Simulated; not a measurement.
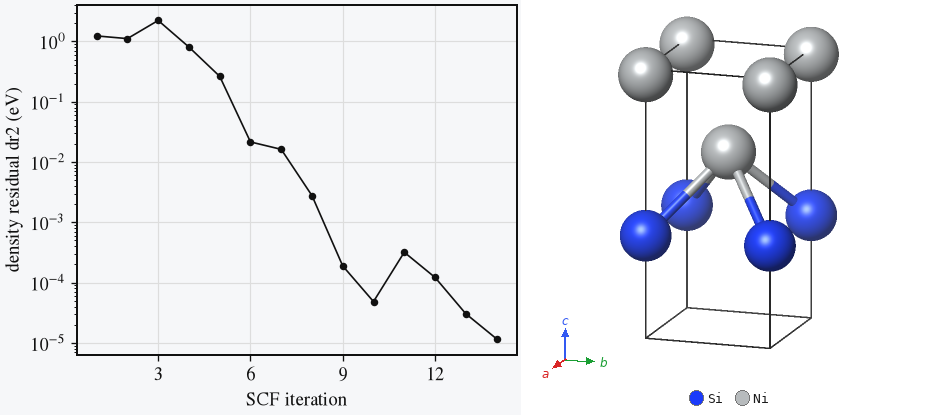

Beside the plot: the structure in its conventional cell.

The plot shows the SCF iterations of a calculation: density residual dr2. dr2 is the charge part; the magnetisation has a residual of its own.

SiNi$_{2}$ (3 atoms in the cell), run with an electronic-structure code.

```
crystal:
  lattice:
    - [2.5772898311, 0.0, 0.0]
    - [0.0, 2.5772898311, 0.0]
    - [0.0, 0.0, 5.4679422051]
  atoms:
    - { symbol: Si, position: [0.0, 0.0, 0.380932834] }
    - { symbol: Ni, position: [0.0, 0.0, 0.978412138] }
    - { symbol: Ni, position: [0.5, 0.5, 0.653609018] }
basis:
  ecutwfc: 420
kpoints:
  mp_grid: { grid: [18, 18, 8] }
hamiltonian:
  xc: pbe
scf:
  occupations: { method: gaussian, width: 0.1 }
  max_iter: 100
output:
  forces: true
  eigenvalues: true
  stress: true
magnetization:
  spin_polarized: true
  initial_magnetization: 40
```

Command:
```bash
dft run input.yaml --threads 1 --pin off --max-ram 2560MiB --backend cpu --events-out ev --progress --plain --runs-dir out
```

**How did this run end?**

It did not finish: the time limit cut it off after 14 iterations. The residual is still falling at the last step (down to 1.2 × 10⁻⁵).

**What is the residual at the start and at the end?**

It starts near 1 and ends near 10⁻⁵ eV.

**What lies behind the failure?**

The input holds a fault, an impossible spin: magnetization set to {"spin_polarized": true, "initial_magnetization": 40}. The plot doesn't show it to be the cause; the time allowed was short.

Run time: the run behind this (3 atoms in its input) was stopped at its time limit after 46 s of wall time on one thread of AMD EPYC 9R45 (Zen 5), with a peak memory of 0.95 GiB. The host was shared with other jobs. The program was a development build.
